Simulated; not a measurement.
```yaml
atoms:
  - { symbol: Cl, position_ang: [0.5542, -1.9202, -2.8374] }
  - { symbol: Al, position_ang: [-0.1888, -0.0474, -2.1807] }
  - { symbol: Cl, position_ang: [1.5936, 1.1071, -1.4110] }
  - { symbol: Cl, position_ang: [-1.1384, 1.1716, -3.6167] }
  - { symbol: C, position_ang: [-1.4617, -0.3355, -0.6449] }
  - { symbol: In, position_ang: [0.6209, 0.2216, 0.8175] }
  - { symbol: C, position_ang: [-0.2034, 1.9688, 1.6934] }
  - { symbol: C, position_ang: [1.5761, -1.6615, 1.0107] }
  - { symbol: H, position_ang: [-1.9969, 0.5413, -0.2748] }
  - { symbol: H, position_ang: [-1.3834, -1.0869, 0.1524] }
  - { symbol: H, position_ang: [-2.1658, -0.8322, -1.3325] }
  - { symbol: H, position_ang: [-1.0623, 1.7118, 2.3141] }
  - { symbol: H, position_ang: [-0.5174, 2.6387, 0.8934] }
  - { symbol: H, position_ang: [0.5426, 2.4699, 2.3108] }
  - { symbol: H, position_ang: [1.5291, -2.1629, 0.0440] }
  - { symbol: H, position_ang: [1.0824, -2.2693, 1.7691] }
  - { symbol: H, position_ang: [2.6191, -1.5149, 1.2925] }
```

Geometry: PBE0-D4/def2-TZVP; core potentials replace the inner electrons of In.

Computed with RKS PBE0-D4/def2-TZVPPD.

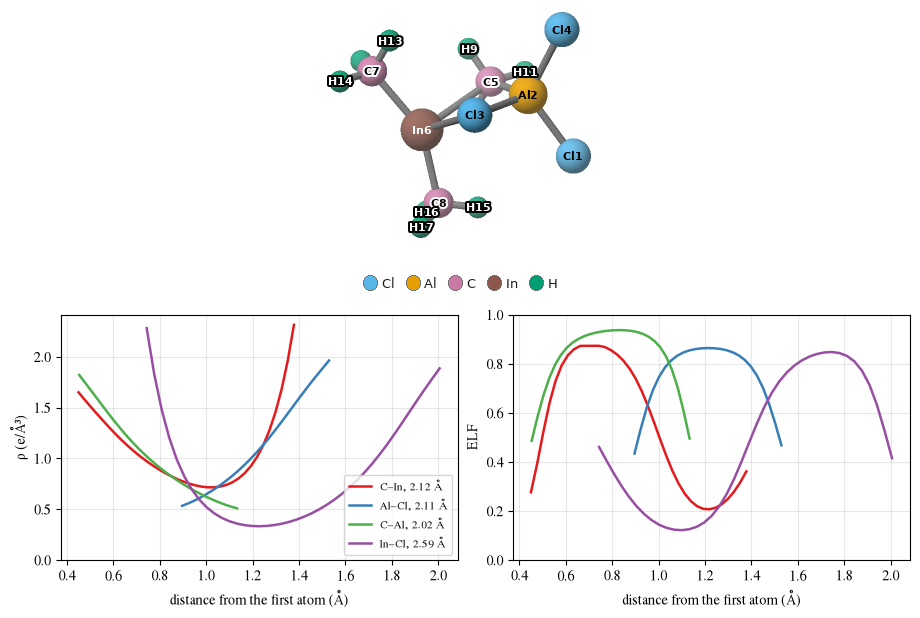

C₃H₉AlCl₃In. Electron density and ELF along straight lines between neighbouring atoms. The curves leave out the atomic cores. The structure is drawn too.

**What can be read from the curves?**

C–In (2.12 Å): the density is about 0.72 e/Å³ at the midpoint; the ELF peaks at about 0.85 in the valence shell of C, 0.7 Å from its nucleus, and drops to about 0.20 between the two atoms.
Al–Cl (2.11 Å): ρ at the midpoint is about 0.73 e/Å³; the ELF peaks at about 0.85 in the valence shell of Cl, 0.9 Å from its nucleus, and is about 0.80 at the midpoint.
C–Al (2.02 Å): ρ is about 0.62 e/Å³ halfway; the ELF peaks at about 0.95 between the atoms, as expected for a polar covalent bond.
In–Cl (2.59 Å): the density is about 0.35 e/Å³ at the midpoint; the ELF peaks at about 0.85 in the valence shell of Cl, 0.8 Å from its nucleus, and drops to about 0.10 between the two atoms.

The PBE0-D4/def2-TZVPPD run behind this (17 atoms in its input) took 29 s of wall time on one NVIDIA H100 GPU, with 4 threads of AMD EPYC 7R13. Launch command: `dft run in.yaml --threads 4 --pin off --events-out ev --progress --plain --max-ram 66560MiB --backend cuda --devices 0, --max-vram 37GiB`. The host and GPU were shared with other jobs. The program was a development build.
